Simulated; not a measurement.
# Nb3Ru: one candidate structure, part 2 of 3

Aim: relax Nb3Ru from this start, ReO3 type (Pm-3m, No. 221), and see where it ends.

DFT PBE, scalar-relativistic, plane waves, PAW.

### Step 4. Relaxing cell and atoms (candidate A)

input.yaml

```yaml
crystal:
  lattice:
    - [4.8305251422, 0.0, 0.0]
    - [0.0, 4.8305251422, 0.0]
    - [0.0, 0.0, 4.8305251422]
  atoms:
    - { symbol: Nb, position: [0.5, 0.0, 0.0] }
    - { symbol: Nb, position: [0.0, 0.5, 0.0] }
    - { symbol: Nb, position: [0.0, 0.0, 0.5] }
    - { symbol: Ru, position: [0.0, 0.0, 0.0] }
basis:
  ecutwfc: 420
kpoints:
  mp_grid: { grid: [10, 10, 10] }
hamiltonian:
  xc: pbe
scf:
  occupations: { method: gaussian, width: 0.1 }
output:
  forces: true
  stress: true
  eigenvalues: true
  write_density: true
  write_potential: true
  elf: true
  volumetric_format: npy
relax:
  adjacent_minimum: "off"
  f_tol: 0.01
  max_steps: 80
  cell: { stress_tol: 0.05 }
```

Run with:

```sh
dft run input.yaml --threads 1 --pin off --max-ram 2560MiB --backend cpu --events-out ev --progress --plain --runs-dir out
```

Standard output:

```text
Warning: RAYON_NUM_THREADS=1 ignored (pool sized by the plan → 1); use --threads N
Engine: dft, aarch64-unknown-linux-gnu
Pseudopotentials: kind: paw
Pseudopotential: Nb, paw, valence charge 13, recommended cutoff 420 eV (normal), Nb.paw
Pseudopotential: Ru, paw, valence charge 16, recommended cutoff 420 eV (normal), Ru.paw
Functional definition: PBE
  parameter kappa = 0.804
  parameter beta = 0.06672455060314922
  exchange = pbe_x(kappa = kappa, mu = beta*pi^2/3)
  correlation = pbe_c(beta = beta)
Crystal: 4 atoms, lattice volume = 112.715 Å³
Basis set: ecut = 420 eV, 2205 PW (Γ), exchange–correlation on 72×72×72 points (8 copies of the dense FFT grid, shifted against one another)
Bands: 33, of which v1, the nominal top of the filled ones, is band 28 counted from 1 (27 counted from 0)
Symmetry: 48 space group operations
Space group: Pm-3m (ITA 221), of the structure as read, at distance tolerance 4.8e-5 Å
k-points: 56 of 1000
Non-local potential: Nb, projectors of the file, l = 0: 3, l = 1: 2, l = 2: 2, l = 3: 1
Non-local potential: Ru, projectors of the file, l = 0: 3, l = 1: 2, l = 2: 2, l = 3: 1
PAW form: soft (Blöchl's): semilocal exchange-correlation on the pseudo side does not see the compensation charge
PAW one-centre angular grid: Nb, 590 points (default); XC on 64 Gauss nodes
PAW one-centre angular grid: Ru, 590 points (default); XC on 64 Gauss nodes
Initial density: superposition of atomic densities (neutral atoms: chi_scale 0, normalization atom), corrected by the library's trained network
Initial wavefunctions: pseudopotential atomic-orbital guess
Functional: x = pbe(κ = 0.804, μ = 0.2195149727645171), c = pbe(β = 0.06672455060314922)
SCF iter   1: F=—  HF=-19528.860121 eV  |F-HF|=—  |Δ(HF+E_count)|=         —  Δρ=1.86e-2  dr2=6.62e-1  ethr=1.77e-3  ⟨swp⟩=4.1  Hψ=6401  notcnv=0
preconditioner: auto → LDOS  [metal: Δε(μ)=0.034 eV  Ē_g=3.339 eV  σ=0.100 eV  W_gap=0.19  n_scr=26 (ndim 8)  ℏωp=16.8 eV  f_vac=0.052  D(μ)=3.91/eV (n_scr^D=26)  β→1.0]
SCF iter   2: F=—  HF=-19529.055554 eV  |F-HF|=—  |Δ(HF+E_count)|=   1.95e-1  Δρ=3.25e-2  dr2=2.14e0  ethr=1.20e-3  ⟨swp⟩=2.5  Hψ=3270  notcnv=0  defer=29  recentre
SCF iter   3: F=—  HF=-19528.801226 eV  |F-HF|=—  |Δ(HF+E_count)|=   2.54e-1  Δρ=8.89e-3  dr2=1.42e-1  ethr=1.20e-3  ⟨swp⟩=2.6  Hψ=3558  notcnv=0  defer=28
SCF iter   4: F=—  HF=-19528.786097 eV  |F-HF|=—  |Δ(HF+E_count)|=   1.51e-2  Δρ=9.08e-4  dr2=1.33e-3  ethr=2.58e-4  ⟨swp⟩=1.6  Hψ=2378  notcnv=0  defer=27
SCF iter   5: F=—  HF=-19528.786171 eV  |F-HF|=—  |Δ(HF+E_count)|=   7.43e-5  Δρ=2.28e-4  dr2=6.06e-5  ethr=2.41e-6  ⟨swp⟩=2.0  Hψ=3330  notcnv=0  defer=27
SCF iter   6: F=—  HF=-19528.786198 eV  |F-HF|=—  |Δ(HF+E_count)|=   2.73e-5  Δρ=6.12e-5  dr2=3.04e-6  ethr=1.10e-7  ⟨swp⟩=2.0  Hψ=2181  notcnv=0  defer=27
SCF iter   7: F=—  HF=-19528.786200 eV  |F-HF|=—  |Δ(HF+E_count)|=   1.43e-6  Δρ=1.09e-5  dr2=1.22e-7  ethr=5.53e-9  ⟨swp⟩=2.8  Hψ=3255  notcnv=0  defer=27
SCF iter   8: F=-19528.786200 eV  HF=-19528.786200 eV  |F-HF|=6.11e-10  |Δ(HF+E_count)|=   2.76e-8  Δρ=2.96e-6  dr2=8.74e-9  ethr=1.82e-10  ⟨swp⟩=11.1  Hψ=12017  notcnv=0
SCF 1 converged in 8 iterations: F = -19528.786200 eV  dr2 = 8.74e-9
relax step   1: F+E_penalty+E_count = -19528.78619990 eV  Δ(F+E_penalty+E_count) = +0.000e0 eV  max|allowed force component| = 1.164e-29 eV/Å  Δτ_max = 0.0000 Å  P = -0.809 GPa  Ω = 112.715 Å³  (8 SCF iters, dr2 threshold 1.00e-7 eV, accepted)
Crystal: 4 atoms, lattice volume = 111.159 Å³
Basis set: ecut = 420 eV, 2109 PW (Γ), exchange–correlation on 72×72×72 points (8 copies of the dense FFT grid, shifted against one another)
Initial density: handed on by an earlier stage of this run
Initial wavefunctions: those handed on with the density
iter 1 solved again at ethr=3.40e-7 eV; its pass at ethr=3.10e-3 eV (dr2=1.87e-4 eV) is discarded
SCF iter   1: F=—  HF=-19528.787725 eV  |F-HF|=—  |Δ(HF+E_count)|=         —  Δρ=5.72e-4  dr2=2.01e-4  ethr=3.40e-7  ⟨swp⟩=2.4  Hψ=10916  notcnv=0
preconditioner: auto → LDOS  [metal: Δε(μ)=0.008 eV  Ē_g=3.530 eV  σ=0.100 eV  W_gap=0.05  n_scr=26 (ndim 8)  ℏωp=16.9 eV  f_vac=0.059  D(μ)=4.05/eV (n_scr^D=26)  β→1.0]
SCF iter   2: F=—  HF=-19528.787807 eV  |F-HF|=—  |Δ(HF+E_count)|=   8.24e-5  Δρ=4.16e-4  dr2=2.91e-4  ethr=3.40e-7  ⟨swp⟩=2.4  Hψ=3414  notcnv=0
SCF iter   3: F=—  HF=-19528.787798 eV  |F-HF|=—  |Δ(HF+E_count)|=   9.36e-6  Δρ=3.53e-4  dr2=2.14e-4  ethr=3.40e-7  ⟨swp⟩=2.0  Hψ=3258  notcnv=0
SCF iter   4: F=—  HF=-19528.787773 eV  |F-HF|=—  |Δ(HF+E_count)|=   2.53e-5  Δρ=1.12e-4  dr2=1.89e-5  ethr=3.40e-7  ⟨swp⟩=2.0  Hψ=2161  notcnv=0
SCF iter   5: F=—  HF=-19528.787770 eV  |F-HF|=—  |Δ(HF+E_count)|=   2.34e-6  Δρ=3.13e-5  dr2=1.78e-6  ethr=3.44e-8  ⟨swp⟩=2.0  Hψ=2128  notcnv=0
SCF iter   6: F=-19528.787770 eV  HF=-19528.787770 eV  |F-HF|=4.80e-8  |Δ(HF+E_count)|=   1.80e-7  Δρ=6.14e-6  dr2=5.56e-8  ethr=7.27e-10  ⟨swp⟩=7.8  Hψ=12193  notcnv=0
SCF 2 converged in 6 iterations: F = -19528.787770 eV  dr2 = 5.56e-8
relax step   2: F+E_penalty+E_count = -19528.78776999 eV  Δ(F+E_penalty+E_count) = -1.570e-3 eV  max|allowed force component| = 6.508e-30 eV/Å  Δτ_max = 0.0000 Å  P = +0.559 GPa  Ω = 111.159 Å³  energy of the carried Pulay correction = +2.754e-4 eV  (6 SCF iters, dr2 threshold 4.00e-7 eV, accepted)
Crystal: 4 atoms, lattice volume = 111.790 Å³
iter 1 solved again at ethr=1.20e-7 eV; its pass at ethr=3.10e-3 eV (dr2=6.60e-5 eV) is discarded
SCF iter   1: F=—  HF=-19528.788733 eV  |F-HF|=—  |Δ(HF+E_count)|=         —  Δρ=2.31e-4  dr2=3.24e-5  ethr=1.20e-7  ⟨swp⟩=3.1  Hψ=9828  notcnv=0
preconditioner: auto → LDOS  [metal: Δε(μ)=0.008 eV  Ē_g=3.509 eV  σ=0.100 eV  W_gap=0.04  n_scr=26 (ndim 8)  ℏωp=16.8 eV  f_vac=0.061  D(μ)=4.09/eV (n_scr^D=26)  β→1.0]
SCF iter   2: F=—  HF=-19528.788744 eV  |F-HF|=—  |Δ(HF+E_count)|=   1.09e-5  Δρ=1.56e-4  dr2=4.07e-5  ethr=5.89e-8  ⟨swp⟩=2.7  Hψ=3530  notcnv=0
SCF iter   3: F=—  HF=-19528.788744 eV  |F-HF|=—  |Δ(HF+E_count)|=   4.92e-7  Δρ=1.44e-4  dr2=3.60e-5  ethr=5.89e-8  ⟨swp⟩=2.0  Hψ=3109  notcnv=0
SCF iter   4: F=—  HF=-19528.788739 eV  |F-HF|=—  |Δ(HF+E_count)|=   4.37e-6  Δρ=3.85e-5  dr2=2.17e-6  ethr=5.89e-8  ⟨swp⟩=2.0  Hψ=2169  notcnv=0
SCF iter   5: F=-19528.788739 eV  HF=-19528.788739 eV  |F-HF|=1.63e-7  |Δ(HF+E_count)|=   2.72e-7  Δρ=1.02e-5  dr2=1.87e-7  ethr=7.27e-10  ⟨swp⟩=8.0  Hψ=12699  notcnv=0
SCF 3 converged in 5 iterations: F = -19528.788739 eV  dr2 = 1.87e-7
relax step   3: F+E_penalty+E_count = -19528.78873871 eV  Δ(F+E_penalty+E_count) = -9.687e-4 eV  max|allowed force component| = 2.353e-29 eV/Å  Δτ_max = 0.0000 Å  P = -0.008 GPa  Ω = 111.790 Å³  energy of the carried Pulay correction = +1.633e-4 eV  (5 SCF iters, dr2 threshold 4.00e-7 eV, accepted)
Initial wavefunctions: pseudopotential atomic-orbital guess (no wavefunctions were taken with the density)
iter 1 solved again at ethr=9.83e-8 eV; its pass at ethr=3.10e-3 eV (dr2=5.41e-5 eV) is discarded
SCF iter   1: F=—  HF=-19528.788574 eV  |F-HF|=—  |Δ(HF+E_count)|=         —  Δρ=1.84e-5  dr2=2.33e-7  ethr=9.83e-8  ⟨swp⟩=4.0  Hψ=12806  notcnv=0
SCF iter   2: F=—  HF=-19528.788571 eV  |F-HF|=—  |Δ(HF+E_count)|=   3.58e-6  Δρ=2.45e-5  dr2=1.02e-6  ethr=4.23e-10  ⟨swp⟩=2.2  Hψ=3424  notcnv=0
SCF iter   3: F=—  HF=-19528.788570 eV  |F-HF|=—  |Δ(HF+E_count)|=   1.32e-7  Δρ=2.79e-6  dr2=1.64e-8  ethr=4.23e-10  ⟨swp⟩=2.0  Hψ=3335  notcnv=0
SCF iter   4: F=—  HF=-19528.788570 eV  |F-HF|=—  |Δ(HF+E_count)|=   1.80e-9  Δρ=4.66e-7  dr2=2.40e-10  ethr=2.97e-11  ⟨swp⟩=2.0  Hψ=2202  notcnv=0
SCF iter   5: F=-19528.788570 eV  HF=-19528.788570 eV  |F-HF|=3.64e-12  |Δ(HF+E_count)|=  3.27e-11  Δρ=1.03e-7  dr2=1.13e-11  ethr=1.00e-12  ⟨swp⟩=6.8  Hψ=9191  notcnv=0
SCF 4 converged in 5 iterations: F = -19528.788570 eV  dr2 = 1.13e-11
relax step   4: F+E_penalty+E_count = -19528.78857038 eV  Δ(F+E_penalty+E_count) = +1.683e-4 eV  max|allowed force component| = 2.774e-29 eV/Å  Δτ_max = 0.0000 Å  P = -0.006 GPa  Ω = 111.790 Å³  stress off target by 6.37e-3 GPa  SCF on the basis re-selected at this cell (its energy is not comparable with the rows above)  (5 SCF iters)
basis re-selected at this cell: Δ(F+E_penalty+E_count) = +1.683e-4 eV, ΔP = +0.001 GPa vs the last step (what re-selecting the basis moved, of the pressure what is left beyond the Pulay correction that the steps carried, after the strain that the cell walked since its last selection, with what the two solves' SCF thresholds leave and, on support functions, any second-order correction that the steps lacked; it is no measure of the basis error at this ecutwfc). This SCF's stress stands 6.37e-3 GPa from its target on what of the cell is left free (relax.cell.stress_tol is 5.00e-2 GPa) and its largest allowed force component is 2.77e-29 eV/Å (relax.f_tol is 1.00e-2 eV/Å): within both
SCF converged after 5 iterations
Free energy (F): -19528.788570 eV
Harris-Foulkes:  -19528.788570 eV  (|F-HF|=3.64e-12)
Internal energy: -19528.768121 eV  (E = F + TS)
E sigma→0 (E₀):  -19528.778346 eV
Entropy (-TS):   -0.020449 eV (-5.112 meV/atom)
Fermi energy:    10.270279 eV
--- Per-component energies (eV) ---
  E_band       = -799.131394
  E_kinetic    = 1690.381499
  E_local      = -6692.139000  (includes V_loc(G=0)·N_el)
  E_nonlocal   = 707.653547
  E_hartree    = 2454.991137
  E_xc         = -709.560505
  E_vxc        = -867.770024  (∫ρ·V_xc dr)
  E_paw        = -12682.771890  (= ΣΔE_a)
  E_vpaw       = -547.239661  (= ΣTr[D̂ρ^β])
  E_aug_tail   = -0.000166  (compensation charges beyond the density's cutoff)
  E_ewald      = -4297.322744
  E_smearing   = -0.020449  (= −TS)
  E_closure    = -0.000000  (closes the sum)
  Σ components = -19528.788570   (vs F -19528.788570, Δ=0.00e0)
--- Forces (eV/Å), atoms counted from 1 ---
  atom   1  Nb    -0.00000000     0.00000000     0.00000000
  atom   2  Nb    -0.00000000     0.00000000    -0.00000000
  atom   3  Nb     0.00000000     0.00000000    -0.00000000
  atom   4  Ru    -0.00000000    -0.00000000    -0.00000000
  max |Σ_I F_I| component: 1.21e-29 eV/Å
--- Stress (GPa, compression-positive) ---
       -0.006372       0.000000      -0.000000
        0.000000      -0.006372       0.000000
       -0.000000       0.000000      -0.006372
  P = ⅓ Tr σ = -0.0064 GPa (-0.064 kbar)
--- Band table (eV; the first three rows and the last of 56) ---
  k-point 0: bands = ["-62.9649", "-45.1376", "-45.1118", "-45.1118", "-33.1559", "-33.1559", "-33.1559", "-21.2234", "-21.2234", "-21.2234", "-21.1074", "-21.1074", "-21.1074", "-21.0599", "-21.0599", "-21.0599", "4.9344", "5.2260", "5.2260", "5.2260", "5.2671", "5.2671", "7.8996", "8.9592", "8.9592", "11.1872", "11.1872", "11.1872", "12.4988", "12.4988", "12.4988", "12.7520", "12.8007"]
  k-point 1: bands = ["-62.9648", "-45.1374", "-45.1132", "-45.1118", "-33.1558", "-33.1558", "-33.1482", "-21.2304", "-21.2212", "-21.2212", "-21.1084", "-21.1084", "-21.1076", "-21.0721", "-21.0616", "-21.0616", "5.0035", "5.2318", "5.2704", "5.2880", "5.2880", "5.3820", "7.9510", "8.9541", "9.0229", "11.1516", "11.1516", "11.1616", "11.8727", "11.8727", "12.2179", "12.6660", "12.8009"]
  k-point 2: bands = ["-62.9647", "-45.1369", "-45.1168", "-45.1118", "-33.1557", "-33.1557", "-33.1278", "-21.2536", "-21.2152", "-21.2152", "-21.1115", "-21.1115", "-21.1082", "-21.0988", "-21.0660", "-21.0660", "5.1166", "5.2472", "5.2789", "5.4629", "5.4629", "5.7930", "8.1104", "8.9279", "9.2076", "10.9598", "10.9598", "11.0950", "11.2170", "11.2170", "11.5950", "12.4144", "12.8014"]
  k-point 55: bands = ["-62.9638", "-45.1331", "-45.1331", "-45.1331", "-33.0730", "-33.0730", "-33.0730", "-21.4779", "-21.2783", "-21.2783", "-21.2220", "-21.2220", "-21.2220", "-21.0335", "-21.0335", "-21.0335", "7.1865", "7.1865", "7.1865", "7.6810", "7.6810", "7.6810", "8.1255", "8.1255", "8.6854", "9.8595", "9.8595", "9.8595", "10.0632", "10.7866", "10.7866", "10.7866", "11.8166"]
--- Relaxed structure (3 steps of the walk, 3 accepted, 1 SCFs on fresh bases) ---
  F+E_penalty+E_count = -19528.78857038 eV   max|allowed force component| = 2.774e-29 eV/Å   (the final SCF, on the basis selected at the relaxed cell)
  cell:  # Å, volume = 111.7898 Å³
    - [4.817266822242285, 7.021619588911796e-35, 6.419766481290786e-35]
    - [7.021619588911796e-35, 4.817266822242285, 0.0]
    - [6.419766481290786e-35, 0.0, 4.817266822242285]
  atoms:
    - { symbol: Nb, position: [0.49999999999999994, 3.5361377502996986e-39, 2.0278926108228455e-39] }
    - { symbol: Nb, position: [-4.055785223155803e-39, 0.49999999999999994, -2.8390496563590156e-39] }
    - { symbol: Nb, position: [-8.111570651783066e-40, 2.9150958023759312e-40, 0.49999999999999994] }
    - { symbol: Ru, position: [-7.300413429478042e-39, 5.817516921232105e-39, 2.0278926138434363e-39] }
```

Run time: 47 s. Hardware: 1 thread of Arm Neoverse V2, shared host; peak memory 0.46 GiB.

Relaxation path:

```
step  E - E(step 1) (eV/cell)  largest force component (eV/Å)  pressure (GPa)  volume (Å³)
   1                   0.0000                          0.0000           -0.81       112.72
   2                  -0.0016                          0.0000            0.56       111.16
   3                  -0.0025                          0.0000           -0.01       111.79
   4                  -0.0024                          0.0000           -0.01       111.79
```

Step 1 is the start. Step 4 repeats the geometry before it on a plane-wave basis chosen anew for that cell, so its energy need not be comparable with the rows above.

|  | before | after | change |
| --- | --- | --- | --- |
| a (Å) | 4.831 | 4.817 | -0.3 % |
| b (Å) | 4.831 | 4.817 | -0.3 % |
| c (Å) | 4.831 | 4.817 | -0.3 % |
| volume (Å³/atom) | 28.18 | 27.95 | -0.8 % |
| shortest distance (Å) | 2.415 | 2.409 | -0.3 % |
| space group (0.01 Å) | Pm-3m | Pm-3m | same |

The run keeps the 48 symmetry operations of the start, so it could not have lowered the symmetry.

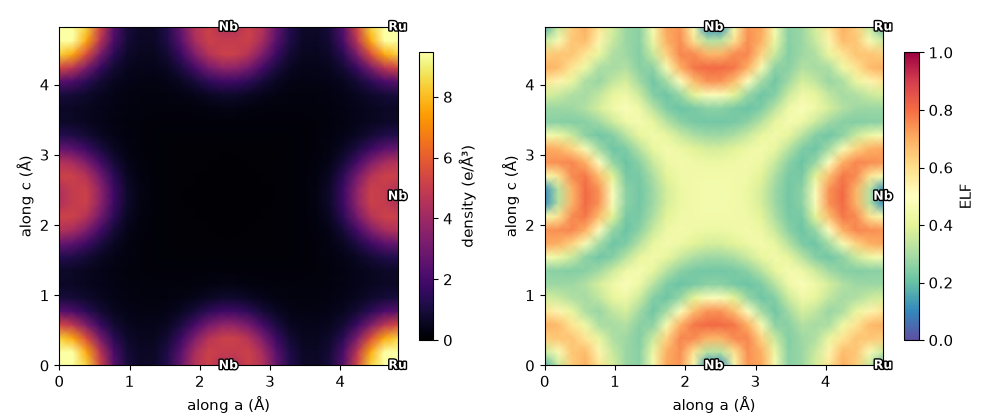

Density (left) and ELF (right) in a lattice plane of the grid's cell (edges 4.82 and 4.82 Å, at 0.000 of the third edge), which holds Nb and Ru. Only atoms in the plane are labelled. Both are smooth fields of the valence electrons: close to the nuclei they are not physical.

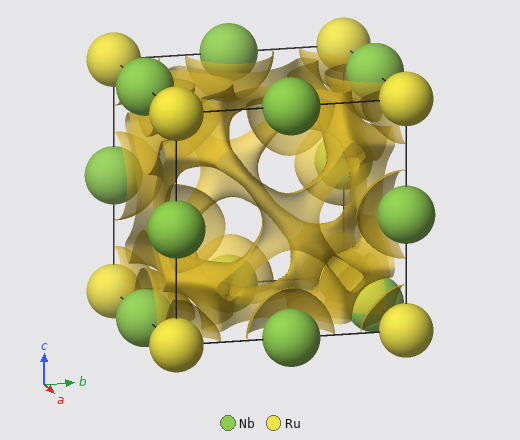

Surface of ELF = 0.40, drawn in one cell.

Outside the cores ELF peaks at 0.53 beside Ru, off the lines to its neighbours, 1.7 Å from Ru; 0.45 between the atoms, 1.9 Å from Nb.

### Step 5. Stability test: the unmoved cell on a coarse mesh (candidate A)

input.yaml

```yaml
crystal:
  lattice:
    - [-4.8172668222, 0.0, 0.0]
    - [0.0, 0.0, -4.8172668222]
    - [0.0, -9.6345336445, 0.0]
  atoms:
    - { symbol: Nb, position: [0.5, 1.0, 1.0] }
    - { symbol: Nb, position: [0.5, 1.0, 0.5] }
    - { symbol: Nb, position: [1.0, 1.0, 0.75] }
    - { symbol: Nb, position: [1.0, 0.0, 0.25] }
    - { symbol: Nb, position: [1.0, 0.5, 1.0] }
    - { symbol: Nb, position: [1.0, 0.5, 0.5] }
    - { symbol: Ru, position: [1.0, 1.0, 1.0] }
    - { symbol: Ru, position: [1.0, 1.0, 0.5] }
basis:
  ecutwfc: 420
kpoints:
  mp_grid: { grid: [6, 6, 4] }
hamiltonian:
  xc: pbe
scf:
  occupations: { method: gaussian, width: 0.1 }
output:
  forces: true
  stress: true
  eigenvalues: true
```

Run with:

```sh
dft run input.yaml --threads 1 --pin off --max-ram 2560MiB --backend cpu --events-out ev --progress --plain --runs-dir out
```

Standard output, cut to the lines that bear on the results:

```text
[...]
SCF converged after 8 iterations
Free energy (F): -39057.575756 eV
[...]
E sigma→0 (E₀):  -39057.554138 eV
Entropy (-TS):   -0.043236 eV (-5.404 meV/atom)
Fermi energy:    10.253702 eV
[...]
--- Forces (eV/Å), atoms counted from 1 ---
  atom   1  Nb    -0.00000000     0.00000000     0.00000000
  atom   2  Nb    -0.00000000     0.00000000    -0.00000000
  atom   3  Nb     0.00000000     0.00000000     0.00000000
[...]
  atom   5  Nb    -0.00000000     0.00000000    -0.00000000
  atom   6  Nb    -0.00000000     0.00000000     0.00000000
  atom   7  Ru     0.00000000    -0.00000000     0.00000000
  atom   8  Ru    -0.00000000     0.00000000     0.00000000
[...]
--- Stress (GPa, compression-positive) ---
        0.172580       0.000000       0.000000
        0.000000       0.039892       0.000000
        0.000000       0.000000       0.172580
  P = ⅓ Tr σ = 0.1284 GPa (1.284 kbar)
--- Band table (eV; the first three rows and the last of 30) ---
[...]
```

It took 23 s on 1 thread of Arm Neoverse V2, shared host; peak memory 0.62 GiB.

The cell is 2 times the relaxed one, so that distortions of longer period can show.

(Continued in part 3 of 3.)
